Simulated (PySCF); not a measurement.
**BCCD(T)/STO-3G run of [BH4]− (borohydride)**

What is the energy change on altering one bond length of [BH4]− (borohydride) at BCCD(T)/STO-3G? Input form: a Python script.

The calculation is run with PySCF 2.14.0.

10 further runs of the same task are left out: 1 that didn't finish, 9 set aside as unsound or not needed.

### Step 1. The molecule

The species is [BH4]− (5 atoms), meant as a singlet with charge -1. As SMILES, `[BH4-]`. Geometry: relaxed at GFN2-xTB.

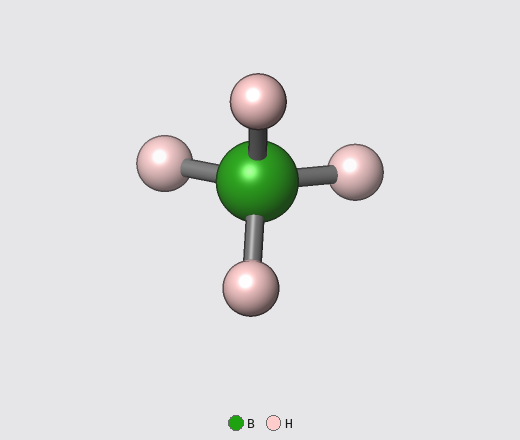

The structure, seen from a chosen angle (boron green, hydrogen pink).

### Step 2. The energy at BCCD(T)/STO-3G

Contents of run.py:

```python
from pyscf import gto, cc
from pyscf.cc.bccd import bccd_kernel_

mol = gto.M(
    atom='''
B        0.000100       0.000170      -0.000110
H        0.683660       0.997010       0.217690
H        0.726340      -0.988490      -0.067070
H       -0.600410       0.139700      -1.063360
H       -0.809690      -0.148380       0.912850
''',
    basis='sto-3g',
    verbose=3,
    spin=0,
    max_memory=1860,
    charge=-1,
)

mf = mol.RHF()
mf.conv_tol = 1e-10
mf.kernel()
if not mf.converged:
    mf = mf.newton().run(mf.mo_coeff, mf.mo_occ)

mycc = cc.CCSD(mf, frozen=1).run()
mycc = bccd_kernel_(mycc, diis=True)
e_t = mycc.ccsd_t()
e_tot = mycc.e_tot + e_t
print(f'total energy: {e_tot:.8f} hartree')
```

Command:

```
OMP_NUM_THREADS=1 python run.py
```

What it wrote:

```text
converged SCF energy = -26.5475143503682
E(CCSD) = -26.61551945293999  E_corr = -0.06800510257178519
BCCD loop starts.

******** <class 'pyscf.cc.ccsd.CCSD'> ********
CC2 = 0
CCSD nocc = 4, nmo = 8
frozen orbitals 1
max_cycle = 50
direct = 0
conv_tol = 1e-07
conv_tol_normt = 1e-05
diis_space = 6
diis_start_cycle = 0
diis_start_energy_diff = 1e+09
Init E_corr(CCSD) = -0.0678929914487754
cycle = 1  E_corr(CCSD) = -0.0685817070203343  dE = -0.000688715572  norm(t1,t2) = 0.013024
cycle = 2  E_corr(CCSD) = -0.0684888431718406  dE = 9.28638485e-05  norm(t1,t2) = 0.00188473
cycle = 3  E_corr(CCSD) = -0.0684162961984627  dE = 7.25469734e-05  norm(t1,t2) = 0.000398866
cycle = 4  E_corr(CCSD) = -0.06839235557469  dE = 2.39406238e-05  norm(t1,t2) = 6.61479e-05
cycle = 5  E_corr(CCSD) = -0.0683905774261041  dE = 1.77814859e-06  norm(t1,t2) = 1.03058e-05
cycle = 6  E_corr(CCSD) = -0.06839058215432  dE = -4.72821594e-09  norm(t1,t2) = 1.44038e-06
CCSD converged
E(CCSD) = -26.6154580791431  E_corr = -0.06839058215432001
BCC iter:    0  E:     -26.615458079143  dE:    6.137e-05  |t1|:    1.956e-03

******** <class 'pyscf.cc.ccsd.CCSD'> ********
CC2 = 0
CCSD nocc = 4, nmo = 8
frozen orbitals 1
max_cycle = 50
direct = 0
conv_tol = 1e-07
conv_tol_normt = 1e-05
diis_space = 6
diis_start_cycle = 0
diis_start_energy_diff = 1e+09
Init E_corr(CCSD) = -0.0683388435186317
cycle = 1  E_corr(CCSD) = -0.0682641125241362  dE = 7.47309945e-05  norm(t1,t2) = 0.00168283
cycle = 2  E_corr(CCSD) = -0.0682779256314775  dE = -1.38131073e-05  norm(t1,t2) = 0.000243937
cycle = 3  E_corr(CCSD) = -0.0682876025993504  dE = -9.67696787e-06  norm(t1,t2) = 4.82058e-05
cycle = 4  E_corr(CCSD) = -0.0682906217130615  dE = -3.01911371e-06  norm(t1,t2) = 7.0918e-06
cycle = 5  E_corr(CCSD) = -0.068290844453152  dE = -2.2274009e-07  norm(t1,t2) = 1.01524e-06
cycle = 6  E_corr(CCSD) = -0.0682908466051697  dE = -2.15201777e-09  norm(t1,t2) = 1.95149e-07
CCSD converged
E(CCSD) = -26.61546658322553  E_corr = -0.06829084660516975
BCC iter:    1  E:     -26.615466583226  dE:   -8.504e-06  |t1|:    9.371e-06
CCSD(T) correction = -0.000253005934424957
total energy: -26.61571959 hartree
```

It took 0.89 s on 1 thread of Arm Neoverse V1, shared host; peak memory 0.12 GiB.

### Step 3. The distorted shape

Contents of calc.py:

```python
from pyscf import gto, cc
from pyscf.cc.bccd import bccd_kernel_

mol = gto.M(
    atom='''
B     -1.033213    -1.506696    -0.329478
H      1.291930     1.884076     0.411374
H      0.339181    -3.374992    -0.456014
H     -2.168013    -1.243022    -2.338729
H     -2.563495    -1.787414     1.395767
''',
    spin=0,
    max_memory=1860,
    verbose=3,
    basis='sto-3g',
    charge=-1,
    unit='bohr',
)

calc0 = mol.RHF()
calc0.conv_tol = 1e-10
calc0.kernel()
if not calc0.converged:
    calc0 = calc0.newton().run(calc0.mo_coeff, calc0.mo_occ)

mycc = cc.CCSD(calc0, frozen=1).run()
mycc = bccd_kernel_(mycc, diis=True)
e_t = mycc.ccsd_t()
energy = mycc.e_tot + e_t
print('E(%s) = %.9f' % ('BCCD(T)', energy))
```

Command:

```
OMP_NUM_THREADS=1 python calc.py
```

What it wrote:

```text
converged SCF energy = -26.3611284236516
E(CCSD) = -26.46580268080687  E_corr = -0.1046742571552464
BCCD loop starts.

******** <class 'pyscf.cc.ccsd.CCSD'> ********
CC2 = 0
CCSD nocc = 4, nmo = 8
frozen orbitals 1
max_cycle = 50
direct = 0
conv_tol = 1e-07
conv_tol_normt = 1e-05
diis_space = 6
diis_start_cycle = 0
diis_start_energy_diff = 1e+09
Init E_corr(CCSD) = -0.0956717856593298
cycle = 1  E_corr(CCSD) = -0.131267907240665  dE = -0.0355961216  norm(t1,t2) = 0.162389
cycle = 2  E_corr(CCSD) = -0.122213087848249  dE = 0.00905481939  norm(t1,t2) = 0.0345767
cycle = 3  E_corr(CCSD) = -0.123258534961193  dE = -0.00104544711  norm(t1,t2) = 0.0128909
cycle = 4  E_corr(CCSD) = -0.121981432254871  dE = 0.00127710271  norm(t1,t2) = 0.00640985
cycle = 5  E_corr(CCSD) = -0.121875819778919  dE = 0.000105612476  norm(t1,t2) = 0.000397877
cycle = 6  E_corr(CCSD) = -0.121862264353767  dE = 1.35554252e-05  norm(t1,t2) = 9.37533e-05
cycle = 7  E_corr(CCSD) = -0.121856537994494  dE = 5.72635927e-06  norm(t1,t2) = 2.72504e-05
cycle = 8  E_corr(CCSD) = -0.121856961386941  dE = -4.23392447e-07  norm(t1,t2) = 3.86169e-06
cycle = 9  E_corr(CCSD) = -0.121856861348728  dE = 1.00038212e-07  norm(t1,t2) = 8.29355e-07
cycle = 10  E_corr(CCSD) = -0.121856843174327  dE = 1.81744014e-08  norm(t1,t2) = 1.64101e-07
CCSD converged
E(CCSD) = -26.46543117417055  E_corr = -0.121856843174327
BCC iter:    0  E:     -26.465431174171  dE:    3.715e-04  |t1|:    3.818e-02

******** <class 'pyscf.cc.ccsd.CCSD'> ********
CC2 = 0
CCSD nocc = 4, nmo = 8
frozen orbitals 1
max_cycle = 50
direct = 0
conv_tol = 1e-07
conv_tol_normt = 1e-05
diis_space = 6
diis_start_cycle = 0
diis_start_energy_diff = 1e+09
Init E_corr(CCSD) = -0.118085739611475
cycle = 1  E_corr(CCSD) = -0.111597843984562  dE = 0.00648789563  norm(t1,t2) = 0.0396375
cycle = 2  E_corr(CCSD) = -0.113996792337005  dE = -0.00239894835  norm(t1,t2) = 0.00966667
cycle = 3  E_corr(CCSD) = -0.11385103232734  dE = 0.00014576001  norm(t1,t2) = 0.00355019
cycle = 4  E_corr(CCSD) = -0.114287256958701  dE = -0.000436224631  norm(t1,t2) = 0.00186443
cycle = 5  E_corr(CCSD) = -0.114305041488684  dE = -1.778453e-05  norm(t1,t2) = 0.000117245
cycle = 6  E_corr(CCSD) = -0.114307568099582  dE = -2.5266109e-06  norm(t1,t2) = 2.94542e-05
cycle = 7  E_corr(CCSD) = -0.114308490359318  dE = -9.22259736e-07  norm(t1,t2) = 1.15241e-05
cycle = 8  E_corr(CCSD) = -0.114308839522234  dE = -3.49162915e-07  norm(t1,t2) = 1.80746e-06
cycle = 9  E_corr(CCSD) = -0.114308992827285  dE = -1.53305052e-07  norm(t1,t2) = 5.01809e-07
cycle = 10  E_corr(CCSD) = -0.114309019647703  dE = -2.68204174e-08  norm(t1,t2) = 8.64653e-08
CCSD converged
E(CCSD) = -26.46559177818148  E_corr = -0.1143090196477027
BCC iter:    1  E:     -26.465591778181  dE:   -1.606e-04  |t1|:    6.184e-04

******** <class 'pyscf.cc.ccsd.CCSD'> ********
CC2 = 0
CCSD nocc = 4, nmo = 8
frozen orbitals 1
max_cycle = 50
direct = 0
conv_tol = 1e-07
conv_tol_normt = 1e-05
diis_space = 6
diis_start_cycle = 0
diis_start_energy_diff = 1e+09
Init E_corr(CCSD) = -0.114329664503555
cycle = 1  E_corr(CCSD) = -0.114385732007836  dE = -5.60675043e-05  norm(t1,t2) = 0.000575045
cycle = 2  E_corr(CCSD) = -0.114361486724302  dE = 2.42452835e-05  norm(t1,t2) = 0.00011311
cycle = 3  E_corr(CCSD) = -0.114362559932928  dE = -1.07320863e-06  norm(t1,t2) = 2.52906e-05
cycle = 4  E_corr(CCSD) = -0.114360529338478  dE = 2.03059445e-06  norm(t1,t2) = 7.18176e-06
cycle = 5  E_corr(CCSD) = -0.114360020190691  dE = 5.09147787e-07  norm(t1,t2) = 1.50749e-06
cycle = 6  E_corr(CCSD) = -0.114359950534804  dE = 6.96558866e-08  norm(t1,t2) = 3.98791e-07
CCSD converged
E(CCSD) = -26.46558179515622  E_corr = -0.1143599505348042
BCC iter:    2  E:     -26.465581795156  dE:    9.983e-06  |t1|:    1.839e-05

******** <class 'pyscf.cc.ccsd.CCSD'> ********
CC2 = 0
CCSD nocc = 4, nmo = 8
frozen orbitals 1
max_cycle = 50
direct = 0
conv_tol = 1e-07
conv_tol_normt = 1e-05
diis_space = 6
diis_start_cycle = 0
diis_start_energy_diff = 1e+09
Init E_corr(CCSD) = -0.114358971773942
cycle = 1  E_corr(CCSD) = -0.114356225317213  dE = 2.74645673e-06  norm(t1,t2) = 1.81711e-05
cycle = 2  E_corr(CCSD) = -0.114357252431398  dE = -1.02711418e-06  norm(t1,t2) = 4.11919e-06
cycle = 3  E_corr(CCSD) = -0.114357186980132  dE = 6.54512654e-08  norm(t1,t2) = 1.27164e-06
CCSD converged
E(CCSD) = -26.4655818266232  E_corr = -0.1143571869801324
BCC iter:    3  E:     -26.465581826623  dE:   -3.147e-08  |t1|:    9.436e-07
CCSD(T) correction = -0.00159402488523767
E(BCCD(T)) = -26.467175852
```

Wall time 1.1 s (1 thread of Arm Neoverse V1, shared host); peak memory 0.12 GiB.

### Step 4. Summary of results

Level: BCCD(T)/STO-3G, 1 core orbital frozen.

| quantity | value |
| --- | --- |
| first shape: total energy | -26.61572 Eh |
| first shape: correlation energy (1 core orbital frozen) | -68.2 mEh |
| first shape: (T) correction | -0.25 mEh |
| distorted shape: total energy | -26.46718 Eh |
| distorted shape: correlation energy (1 core orbital frozen) | -106.0 mEh |
| distorted shape: (T) correction | -1.59 mEh |
| energy change with the B1–H2 bond stretched from 1.228 to 2.211 Å | 4.042 eV |

With the B1–H2 bond stretched from 1.228 to 2.211 Å the energy rises by 4.04 eV (390 kJ/mol). The first shape isn't relaxed at this level, so the change isn't measured from a minimum. The minimal basis adds a large error of its own. The triples (first shape) make up 0.4 % of the correlation energy. The triples (distorted shape) make up 1.5 % of the correlation energy.
